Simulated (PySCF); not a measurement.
**C$_{4}$H$_{7}$B: density, localisation and related maps**

```xyz
12

B     1.1352    1.4035    0.1758
C     0.6357    0.0071    0.6096
C    -0.8238   -0.4351    0.6102
C    -1.0910   -0.3017   -0.8547
C     0.0953   -1.0543   -0.3436
H     2.0465    1.8682    0.7448
H     0.6475    2.0135   -0.6925
H     1.1874   -0.4485    1.4348
H    -1.4263   -0.7752    1.4249
H    -1.9067   -0.8877   -1.2623
H    -0.9573    0.6517   -1.3441
H     0.4588   -2.0423   -0.5291
```

Geometry: GFN2-xTB.

These are results of PBE0/pcSseg-1, SCF density, gas phase, non-relativistic in PySCF, not measurements.

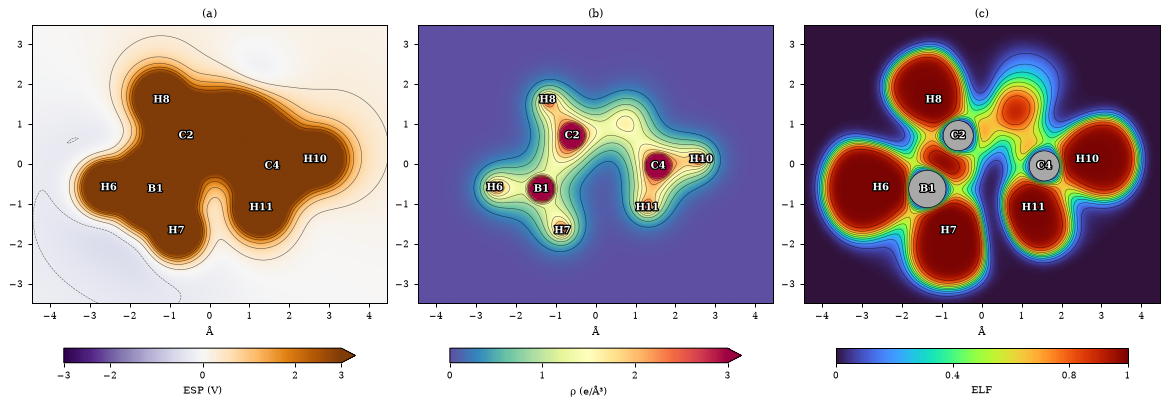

Figure 1. (a) electrostatic potential; (b) total electron density; (c) ELF on the plane of atoms H6, B1 and H7. Grey discs cover the atomic cores in the ELF map.

### Read the bonding off the picture.

- Atoms in the plane: B, C and H.
- C–B (1.55 Å): the density is about 1.5 e/Å³ at the midpoint; the ELF peaks at about 1 between the atoms, as expected for a shared electron pair.
- C–H (1.09 Å): ρ is about 2 e/Å³ halfway; the ELF climbs to about 1 towards the hydrogen, as it does in any bond to H (an ordinary covalent bond to hydrogen).
- B–H (1.17 Å): ρ is about 1.3 e/Å³ halfway; the ELF climbs to about 1 towards the hydrogen: an ordinary covalent bond to hydrogen.
- In this plane, outside the dense part of the molecule, the potential is most negative (−0.5 V) near H6.

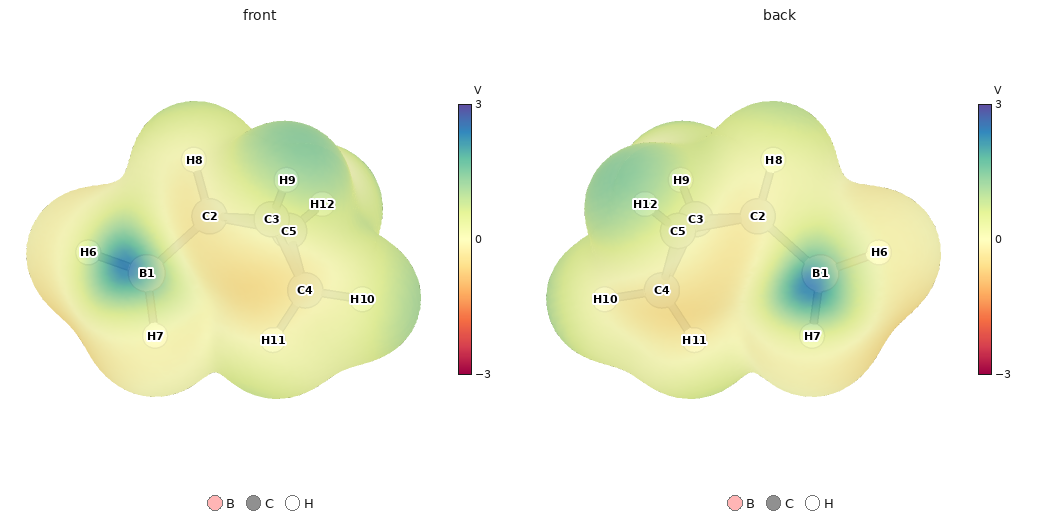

Figure 2. The electrostatic potential painted on the density surface at 0.004 e/bohr³, seen from the front and from behind; red is negative and blue positive.

### Describe the electrostatic potential map.

The most negative region (about −0.5 V) lies over C3, C4 and C5, the most positive (about +2.2 V) over B1.

### How polar is the molecule by this calculation?

Its dipole moment is 1.49 D.

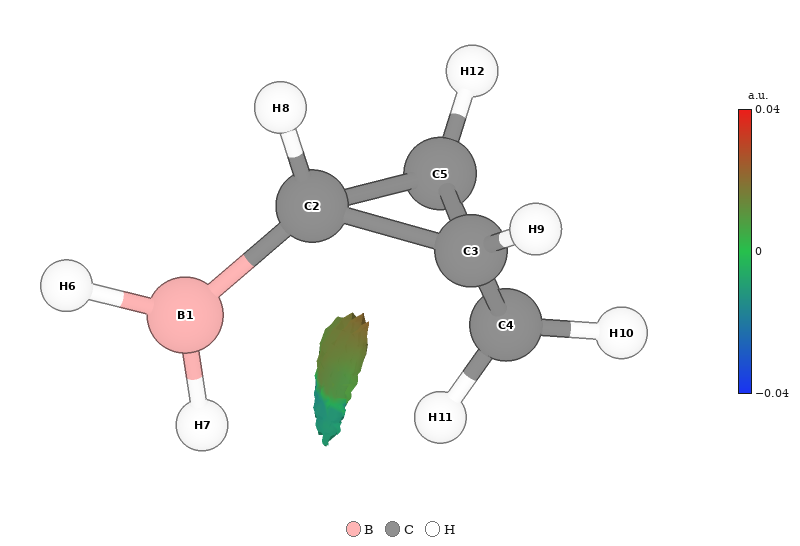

Figure 3. Non-covalent interaction (NCI) plot: the surface where the reduced density gradient is 0.6, for densities under 0.05 a.u., coloured by sign(λ₂)ρ; seen at a tilt.

### Which non-covalent interactions does the plot reveal?

Between H11 and C4 on one side and B1 and H7 on the other: a weak contact, attractive (blue-green) on one side and crowded (olive to red) on the other.

Run time: the PBE0/pcSseg-1 NMR shielding run behind this (12 atoms in its input) needed 12 s of wall time on one thread of Arm Neoverse V1, with a peak memory of 0.53 GiB. The host was shared with other jobs.
